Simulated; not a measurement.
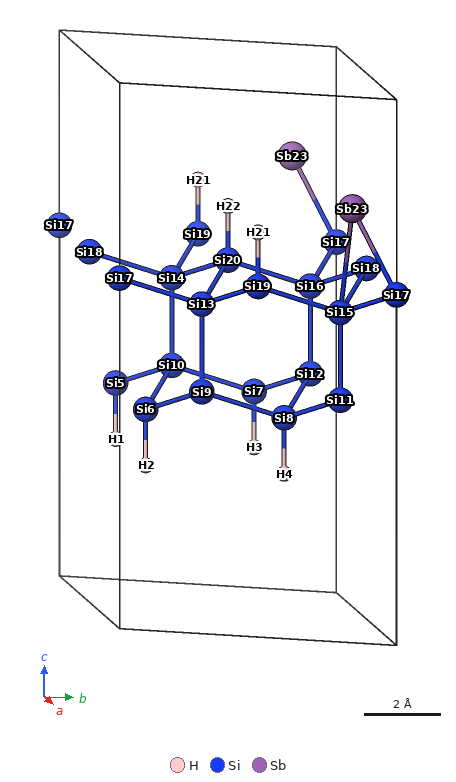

**Figure 1.** The starting structure (ball-and-stick view of the cell of the calculation, with the vacuum cut short, seen slightly off an axis; atoms are numbered from 1 in the order of the input). An atom can appear more than once, as a periodic image.

# Geometry relaxation, with input and output: SbSi$_{16}$H$_{6}$ (part 1 of 3)

The run: geometry relaxation of SbSi$_{16}$H$_{6}$ (slab, 23 atoms in the cell). Method and program: DFT PBE, scalar-relativistic, plane waves, PAW, PAW set soft_1, spin-polarised.

The input holds or restrains some coordinates. Forces given for the steps count only the free coordinates. It belongs to a series of runs on one base structure; here: end point B relaxed. Figures and captions count atoms from 1; the log counts them from 0 in places.

**The input**
```yaml
crystal:
  lattice:
    - [7.67918, 0.0, 0.0]
    - [3.83959, 6.650365, 0.0]
    - [0.0, 0.0, 18.868765]
  atoms:
    - { symbol: H, position: [0.16666666, 0.16666666, 0.05299764] }
    - { symbol: H, position: [0.66666664, 0.16666666, 0.05299764] }
    - { symbol: H, position: [0.16666666, 0.66666663, 0.05299764] }
    - { symbol: H, position: [0.66666664, 0.66666663, 0.05299764] }
    - { symbol: Si, position: [0.16666666, 0.16666666, 0.1324941] }
    - { symbol: Si, position: [0.66666664, 0.16666666, 0.1324941] }
    - { symbol: Si, position: [0.16666666, 0.66666663, 0.1324941] }
    - { symbol: Si, position: [0.66666664, 0.66666663, 0.1324941] }
    - { symbol: Si, position: [-0.16666666, 0.33333332, 0.17403116] }
    - { symbol: Si, position: [0.33333332, 0.33333332, 0.17403116] }
    - { symbol: Si, position: [-0.16666666, 0.83333329, 0.17403116] }
    - { symbol: Si, position: [0.33333332, 0.83333329, 0.17403116] }
    - { symbol: Si, position: [-0.16666666, 0.33333332, 0.29864233] }
    - { symbol: Si, position: [0.33333332, 0.33333332, 0.29864233] }
    - { symbol: Si, position: [-0.16666666, 0.83333329, 0.29864233] }
    - { symbol: Si, position: [0.33333332, 0.83333329, 0.29864233] }
    - { symbol: Si, position: [0.0, 0.0, 0.34017939] }
    - { symbol: Si, position: [0.49999998, 0.0, 0.34017939] }
    - { symbol: Si, position: [0.0, 0.49999997, 0.34017939] }
    - { symbol: Si, position: [0.49999998, 0.49999997, 0.34017939] }
    - { symbol: H, position: [0.0, 0.49999997, 0.41702597] }
    - { symbol: H, position: [0.49999998, 0.49999997, 0.41702597] }
    - { symbol: Sb, position: [0.98577976, 0.84393371, 0.45783415], spin: 1.0 }
magnetization:
  spin_polarized: true
basis:
  ecutwfc: 420.0
kpoints:
  mp_grid: { grid: [2, 2, 1] }
hamiltonian:
  xc: pbe
  pseudopotentials: { kind: paw, paw: { folder: soft_1 } }
scf:
  occupations: { method: gaussian, width: 0.05 }
  lower_state_search: "off"
relax:
  f_tol: 0.03
  max_steps: 60
  adjacent_minimum: "off"
  constraints: [{ sites: [0, 1, 2, 3, 4, 5, 6, 7] }]
```

Launch command:
```bash
dft run input.yaml --threads 2 --pin off --max-ram 5120MiB --backend cpu --events-out ev --progress --plain --runs-dir out
```

**What the program printed**
```
Engine: dft, aarch64-unknown-linux-gnu
Pseudopotentials: kind: paw
Pseudopotential: H, paw, valence charge 1, recommended cutoff 420 eV (normal), [file]
Pseudopotential: Si, paw, valence charge 4, recommended cutoff 420 eV (normal), [file]
Pseudopotential: Sb, paw, valence charge 15, recommended cutoff 420 eV (normal), [file]
Functional definition: PBE
  parameter kappa = 0.804
  parameter beta = 0.06672455060314922
  exchange = pbe_x(kappa = kappa, mu = beta*pi^2/3)
  correlation = pbe_c(beta = beta)
Crystal: 23 atoms, lattice volume = 963.616 Å³
Basis set: ecut = 420 eV, 18813 PW (Γ), exchange–correlation on 108×108×256 points (8 copies of the dense FFT grid, shifted against one another)
Bands: 66, of which v1, the nominal top of the filled ones, is band 43 counted from 1 (42 counted from 0)
Symmetry: 1 space group operations
Space group: P1 (ITA 1), of the structure as read, at distance tolerance 9.9e-5 Å
Magnetic group: BNS 1.1 (UNI 1), of the structure as read, at distance tolerance 9.9e-5 Å
k-points: 4
Non-local potential: H, projectors of the file, l = 0: 2, l = 1: 1
Non-local potential: Si, projectors of the file, l = 0: 2, l = 1: 2, l = 2: 1
Non-local potential: Sb, projectors of the file, l = 0: 2, l = 1: 2, l = 2: 2, l = 3: 1
PAW form: soft (Blöchl's): semilocal exchange-correlation on the pseudo side does not see the compensation charge
PAW one-centre angular grid: H, 110 points (default); XC on 64 Gauss nodes
PAW one-centre angular grid: Si, 110 points (default); XC on 64 Gauss nodes
PAW one-centre angular grid: Sb, 590 points (default); XC on 64 Gauss nodes
Initial density: superposition of atomic densities (neutral atoms: chi_scale 0, normalization atom)
Starting moments: Σ|m| = 1 μB on 1 of 23 sites
Initial wavefunctions: pseudopotential atomic-orbital guess
Functional: x = pbe(κ = 0.804, μ = 0.2195149727645171), c = pbe(β = 0.06672455060314922)
SCF iter   1: F=—  HF=-16752.352274 eV  |F-HF|=—  |Δ(HF+E_count)|=         —  Δρ=2.10e-2 (↑2.10e-2 ↓1.99e-2)  dr2=2.00e1  dr2_m=5.79e-1  M=0.474 μB ∫|m|=0.526 μB  β_m=0.30  ethr=3.10e-3  ⟨swp⟩=10.4  Hψ=3468  notcnv=0  defer=54
preconditioner: auto → Resta (q_TF=auto, 1.820 Å⁻¹)  ε∞=2.5  [insulator: Δε(μ)=0.100 eV  Ē_g=8.463 eV  σ=0.050 eV  W_gap=0.84  n_scr=94 (ndim 8)  ℏωp=10.4 eV  f_vac=0.475  D(μ)=3.05/eV (n_scr^D=4)  ε∞_Penn≈2.5  vacuum switching on, ρ_ref=5.2e-3 e/Å³]
spin=Collinear: Resta preconditioning applied to the charge; magnetization (m = ρ↑ − ρ↓) channel mixes plain (no charge-response kernel on spin).
SCF iter   2: F=—  HF=-16749.878906 eV  |F-HF|=—  |Δ(HF+E_count)|=    2.47e0  Δρ=1.48e-2 (↑1.40e-2 ↓1.48e-2)  dr2=9.02e0  dr2_m=2.87e-1  M=0.309 μB ∫|m|=0.441 μB  β_m=0.30  ethr=3.10e-3  ⟨swp⟩=4.8  Hψ=1056  notcnv=0  defer=133
preconditioner: auto → LDOS  [metal: Δε(μ)=0.011 eV  Ē_g=8.354 eV  σ=0.050 eV  W_gap=0.13  n_scr=94 (ndim 8)  ℏωp=10.4 eV  f_vac=0.480  D(μ)=9.31/eV (n_scr^D=36)]
spin=Collinear: LDOS preconditioning applied to the charge; magnetization (m = ρ↑ − ρ↓) channel mixes plain (no charge-response kernel on spin).
SCF iter   3: F=—  HF=-16748.706520 eV  |F-HF|=—  |Δ(HF+E_count)|=    1.17e0  Δρ=9.81e-3 (↑9.46e-3 ↓9.81e-3)  dr2=3.44e0  dr2_m=1.45e-1  M=0.206 μB ∫|m|=0.442 μB  β_m=0.30  ethr=3.10e-3  ⟨swp⟩=2.6  Hψ=643  notcnv=0  defer=128
SCF iter   4: F=—  HF=-16747.999956 eV  |F-HF|=—  |Δ(HF+E_count)|=   7.07e-1  Δρ=3.40e-3 (↑3.39e-3 ↓3.40e-3)  dr2=1.91e-1  dr2_m=7.16e-2  M=0.248 μB ∫|m|=0.467 μB  β_m=0.30  ethr=3.10e-3  ⟨swp⟩=2.8  Hψ=722  notcnv=0  defer=128
SCF iter   5: F=—  HF=-16748.002283 eV  |F-HF|=—  |Δ(HF+E_count)|=   2.33e-3  Δρ=2.46e-3 (↑2.07e-3 ↓2.46e-3)  dr2=1.87e-1  dr2_m=3.61e-2  M=0.232 μB ∫|m|=0.475 μB  β_m=0.30  ethr=2.24e-4  ⟨swp⟩=4.6  Hψ=1020  notcnv=0  defer=123
SCF iter   6: F=—  HF=-16748.004150 eV  |F-HF|=—  |Δ(HF+E_count)|=   1.87e-3  Δρ=1.60e-3 (↑1.60e-3 ↓1.53e-3)  dr2=9.13e-2  dr2_m=1.68e-2  M=0.357 μB ∫|m|=0.552 μB  β_m=0.30  ethr=2.20e-4  ⟨swp⟩=2.8  Hψ=526  notcnv=0  defer=123
SCF iter   7: F=—  HF=-16748.003865 eV  |F-HF|=—  |Δ(HF+E_count)|=   2.85e-4  Δρ=1.11e-3 (↑9.95e-4 ↓1.11e-3)  dr2=1.46e-2  dr2_m=8.78e-3  M=0.294 μB ∫|m|=0.545 μB  β_m=0.30  ethr=1.07e-4  ⟨swp⟩=1.8  Hψ=443  notcnv=0  defer=123
SCF iter   8: F=—  HF=-16748.006331 eV  |F-HF|=—  |Δ(HF+E_count)|=   2.47e-3  Δρ=7.62e-4 (↑7.29e-4 ↓7.62e-4)  dr2=1.15e-2  dr2_m=4.30e-3  M=0.328 μB ∫|m|=0.585 μB  β_m=0.30  ethr=1.71e-5  ⟨swp⟩=2.2  Hψ=704  notcnv=0  defer=123
SCF iter   9: F=—  HF=-16748.006632 eV  |F-HF|=—  |Δ(HF+E_count)|=   3.02e-4  Δρ=5.31e-4 (↑5.07e-4 ↓5.31e-4)  dr2=7.52e-4  dr2_m=2.31e-3  M=0.311 μB ∫|m|=0.608 μB  β_m=1.00  ethr=1.35e-5  ⟨swp⟩=1.4  Hψ=436  notcnv=0  defer=123
SCF iter  10: F=—  HF=-16748.009188 eV  |F-HF|=—  |Δ(HF+E_count)|=   2.56e-3  Δρ=3.21e-4 (↑2.86e-4 ↓3.21e-4)  dr2=2.61e-4  dr2_m=7.77e-4  M=0.344 μB ∫|m|=0.743 μB  β_m=1.00  ethr=8.85e-7  ⟨swp⟩=2.9  Hψ=866  notcnv=0  defer=123
SCF iter  11: F=—  HF=-16748.014968 eV  |F-HF|=—  |Δ(HF+E_count)|=   5.78e-3  Δρ=5.51e-4 (↑5.51e-4 ↓4.65e-4)  dr2=7.51e-4  dr2_m=2.22e-3  M=0.447 μB ∫|m|=0.974 μB  β_m=1.00  ethr=3.07e-7  ⟨swp⟩=3.1  Hψ=1020  notcnv=0  defer=123
SCF iter  12: F=—  HF=-16748.032146 eV  |F-HF|=—  |Δ(HF+E_count)|=   1.72e-2  Δρ=1.27e-3 (↑1.27e-3 ↓9.92e-4)  dr2=1.13e-2  dr2_m=1.01e-2  M=0.761 μB ∫|m|=1.443 μB  β_m=1.00  ethr=3.07e-7  ⟨swp⟩=3.9  Hψ=1086  notcnv=0  defer=123
SCF iter  13: F=—  HF=-16748.092152 eV  |F-HF|=—  |Δ(HF+E_count)|=   6.00e-2  Δρ=1.64e-3 (↑1.64e-3 ↓1.19e-3)  dr2=5.07e-2  dr2_m=1.22e-2  M=1.000 μB ∫|m|=1.954 μB  β_m=1.00  ethr=3.07e-7  ⟨swp⟩=4.1  Hψ=1345  notcnv=0  defer=114
SCF iter  14: F=—  HF=-16748.137114 eV  |F-HF|=—  |Δ(HF+E_count)|=   4.50e-2  Δρ=1.18e-3 (↑1.18e-3 ↓9.91e-4)  dr2=5.07e-2  dr2_m=4.33e-3  M=1.000 μB ∫|m|=2.220 μB  β_m=1.00  ethr=3.07e-7  ⟨swp⟩=4.0  Hψ=1343  notcnv=0  defer=115
SCF iter  15: F=—  HF=-16748.154280 eV  |F-HF|=—  |Δ(HF+E_count)|=   1.72e-2  Δρ=1.03e-3 (↑1.03e-3 ↓8.56e-4)  dr2=5.09e-2  dr2_m=1.78e-3  M=1.000 μB ∫|m|=2.371 μB  β_m=0.30  ethr=3.07e-7  ⟨swp⟩=4.0  Hψ=1137  notcnv=0  defer=115
Mixer restart at iter 15: flushing history
spin-set hold released at iteration 15 (site moments contracting): the magnetisation degrees of freedom join the quasi-Newton model from the next iteration; the mixer history was flushed
SCF iter  16: F=—  HF=-16748.147191 eV  |F-HF|=—  |Δ(HF+E_count)|=   7.09e-3  Δρ=7.15e-4 (↑7.15e-4 ↓6.18e-4)  dr2=2.24e-2  dr2_m=1.21e-3  M=1.000 μB ∫|m|=2.395 μB  β_m=0.59  ethr=3.07e-7  ⟨swp⟩=3.4  Hψ=1098  notcnv=0  defer=115
SCF iter  17: F=—  HF=-16748.146285 eV  |F-HF|=—  |Δ(HF+E_count)|=   9.06e-4  Δρ=2.29e-4 (↑2.13e-4 ↓2.29e-4)  dr2=2.10e-3  dr2_m=2.89e-4  M=1.000 μB ∫|m|=2.466 μB  β_m=0.58  ethr=3.07e-7  ⟨swp⟩=4.0  Hψ=1138  notcnv=0  defer=119
SCF iter  18: F=—  HF=-16748.147191 eV  |F-HF|=—  |Δ(HF+E_count)|=   9.06e-4  Δρ=1.39e-4 (↑1.34e-4 ↓1.39e-4)  dr2=2.30e-4  dr2_m=1.31e-4  M=1.000 μB ∫|m|=2.488 μB  β_m=0.69  ethr=3.07e-7  ⟨swp⟩=3.2  Hψ=1015  notcnv=0  defer=125
SCF iter  19: F=—  HF=-16748.147986 eV  |F-HF|=—  |Δ(HF+E_count)|=   7.95e-4  Δρ=6.94e-5 (↑6.61e-5 ↓6.94e-5)  dr2=1.54e-4  dr2_m=3.27e-5  M=1.000 μB ∫|m|=2.511 μB  β_m=0.65  ethr=2.70e-7  ⟨swp⟩=2.9  Hψ=762  notcnv=0  defer=125
SCF iter  20: F=—  HF=-16748.148121 eV  |F-HF|=—  |Δ(HF+E_count)|=   1.35e-4  Δρ=3.25e-5 (↑3.02e-5 ↓3.25e-5)  dr2=3.47e-5  dr2_m=7.22e-6  M=1.000 μB ∫|m|=2.522 μB  β_m=0.61  ethr=1.81e-7  ⟨swp⟩=2.0  Hψ=689  notcnv=0  defer=125
iter 21 did not close the SCF: its close was put off for a magnetic moment that had not settled (scf_convergence_deferred on its scf_iter line)
SCF iter  21: F=-16748.148151 eV  HF=-16748.148147 eV  |F-HF|=3.72e-6  |Δ(HF+E_count)|=   2.59e-5  Δρ=1.53e-5 (↑1.50e-5 ↓1.53e-5)  dr2=4.64e-6  dr2_m=1.64e-6  M=1.000 μB ∫|m|=2.527 μB  β_m=0.64  ethr=2.65e-8  ⟨swp⟩=5.0  Hψ=1640  notcnv=0
iter 22 did not close the SCF: its close was put off for a magnetic moment that had not settled (scf_convergence_deferred on its scf_iter line)
SCF iter  22: F=-16748.148155 eV  HF=-16748.148155 eV  |F-HF|=6.55e-7  |Δ(HF+E_count)|=   8.50e-6  Δρ=7.51e-6 (↑7.15e-6 ↓7.51e-6)  dr2=2.92e-6  dr2_m=3.19e-7  M=1.000 μB ∫|m|=2.530 μB  β_m=0.58  ethr=5.46e-9  ⟨swp⟩=2.4  Hψ=1708  notcnv=0
SCF iter  23: F=-16748.148157 eV  HF=-16748.148157 eV  |F-HF|=2.69e-7  |Δ(HF+E_count)|=   1.55e-6  Δρ=2.88e-6 (↑2.88e-6 ↓2.50e-6)  dr2=1.44e-7  dr2_m=4.42e-8  M=1.000 μB ∫|m|=2.531 μB  ethr=3.44e-9  ⟨swp⟩=2.1  Hψ=1499  notcnv=0
[...]
  greatest PAW one-centre occupation: 0.996 electrons in one spin orbital (limit 2), on the Sb atom at site 22 (counted from 0), in its partial waves of l = 2
relax step   1: F+E_penalty+E_count = -16748.14815715 eV  Δ(F+E_penalty+E_count) = +0.000e0 eV  max|allowed force component| = 1.128e0 eV/Å  Δτ_max = 0.0000 Å  (23 SCF iters, dr2 threshold 2.25e-5 eV, accepted)
Initial density: handed on by an earlier stage of this run
Starting moments: Σ|m| = 1 μB on 1 of 23 sites; this step starts from the density that it was given
Initial wavefunctions: those handed on with the density
preconditioner: auto → Resta (q_TF=auto, 1.820 Å⁻¹)  ε∞=2.6  [insulator: Δε(μ)=0.519 eV  Ē_g=8.157 eV  σ=0.050 eV  W_gap=1.00  n_scr=94 (ndim 8)  ℏωp=10.4 eV  f_vac=0.503  D(μ)=0.00/eV (n_scr^D=0)  ε∞_Penn≈2.6  vacuum switching on, ρ_ref=4.8e-3 e/Å³]
spin=Collinear: Resta preconditioning applied to the charge; magnetization (m = ρ↑ − ρ↓) channel mixes plain (no charge-response kernel on spin).
relax step   2: F+E_penalty+E_count = -16748.34914720 eV  Δ(F+E_penalty+E_count) = -2.010e-1 eV  max|allowed force component| = 4.431e-1 eV/Å  Δτ_max = 0.1949 Å  (7 SCF iters, dr2 threshold 7.95e-5 eV, accepted)
preconditioner: auto → Resta (q_TF=auto, 1.820 Å⁻¹)  ε∞=2.6  [insulator: Δε(μ)=0.575 eV  Ē_g=8.148 eV  σ=0.050 eV  W_gap=1.00  n_scr=94 (ndim 8)  ℏωp=10.4 eV  f_vac=0.502  D(μ)=0.00/eV (n_scr^D=0)  ε∞_Penn≈2.6  vacuum switching on, ρ_ref=4.8e-3 e/Å³]
spin=Collinear: Resta preconditioning applied to the charge; magnetization (m = ρ↑ − ρ↓) channel mixes plain (no charge-response kernel on spin).
relax step   3: F+E_penalty+E_count = -16748.45930488 eV  Δ(F+E_penalty+E_count) = -1.102e-1 eV  max|allowed force component| = 3.599e-1 eV/Å  Δτ_max = 0.1964 Å  (9 SCF iters, dr2 threshold 1.23e-5 eV, accepted)
preconditioner: auto → Resta (q_TF=auto, 1.820 Å⁻¹)  ε∞=2.6  [insulator: Δε(μ)=0.600 eV  Ē_g=8.145 eV  σ=0.050 eV  W_gap=1.00  n_scr=94 (ndim 8)  ℏωp=10.4 eV  f_vac=0.502  D(μ)=0.00/eV (n_scr^D=0)  ε∞_Penn≈2.6  vacuum switching on, ρ_ref=4.8e-3 e/Å³]
spin=Collinear: Resta preconditioning applied to the charge; magnetization (m = ρ↑ − ρ↓) channel mixes plain (no charge-response kernel on spin).
relax step   4: F+E_penalty+E_count = -16748.57382124 eV  Δ(F+E_penalty+E_count) = -1.145e-1 eV  max|allowed force component| = 4.404e-1 eV/Å  Δτ_max = 0.1986 Å  (9 SCF iters, dr2 threshold 2.00e-5 eV, accepted)
preconditioner: auto → Resta (q_TF=auto, 1.820 Å⁻¹)  ε∞=2.6  [insulator: Δε(μ)=0.590 eV  Ē_g=8.143 eV  σ=0.050 eV  W_gap=1.00  n_scr=94 (ndim 8)  ℏωp=10.4 eV  f_vac=0.503  D(μ)=0.00/eV (n_scr^D=0)  ε∞_Penn≈2.6  vacuum switching on, ρ_ref=4.8e-3 e/Å³]
spin=Collinear: Resta preconditioning applied to the charge; magnetization (m = ρ↑ − ρ↓) channel mixes plain (no charge-response kernel on spin).
relax step   5: F+E_penalty+E_count = -16748.73244305 eV  Δ(F+E_penalty+E_count) = -1.586e-1 eV  max|allowed force component| = 6.228e-1 eV/Å  Δτ_max = 0.1976 Å  (9 SCF iters, dr2 threshold 1.00e-4 eV, accepted)
preconditioner: auto → Resta (q_TF=auto, 1.820 Å⁻¹)  ε∞=2.6  [insulator: Δε(μ)=0.520 eV  Ē_g=8.143 eV  σ=0.050 eV  W_gap=1.00  n_scr=94 (ndim 8)  ℏωp=10.4 eV  f_vac=0.505  D(μ)=0.00/eV (n_scr^D=0)  ε∞_Penn≈2.6  vacuum switching on, ρ_ref=4.8e-3 e/Å³]
spin=Collinear: Resta preconditioning applied to the charge; magnetization (m = ρ↑ − ρ↓) channel mixes plain (no charge-response kernel on spin).
relax step   6: F+E_penalty+E_count = -16748.93478578 eV  Δ(F+E_penalty+E_count) = -2.023e-1 eV  max|allowed force component| = 7.230e-1 eV/Å  Δτ_max = 0.1951 Å  (9 SCF iters, dr2 threshold 1.00e-4 eV, accepted)
preconditioner: auto → Resta (q_TF=auto, 1.820 Å⁻¹)  ε∞=2.6  [insulator: Δε(μ)=0.432 eV  Ē_g=8.150 eV  σ=0.050 eV  W_gap=1.00  n_scr=94 (ndim 8)  ℏωp=10.4 eV  f_vac=0.507  D(μ)=0.00/eV (n_scr^D=0)  ε∞_Penn≈2.6  vacuum switching on, ρ_ref=4.8e-3 e/Å³]
spin=Collinear: Resta preconditioning applied to the charge; magnetization (m = ρ↑ − ρ↓) channel mixes plain (no charge-response kernel on spin).
```

The PBE relaxation behind this (23 atoms in its input) needed 3.8 min of wall time on 2 threads of Arm Neoverse V1, with a peak memory of 1.5 GiB. The host was shared with other jobs. The program was a development build.
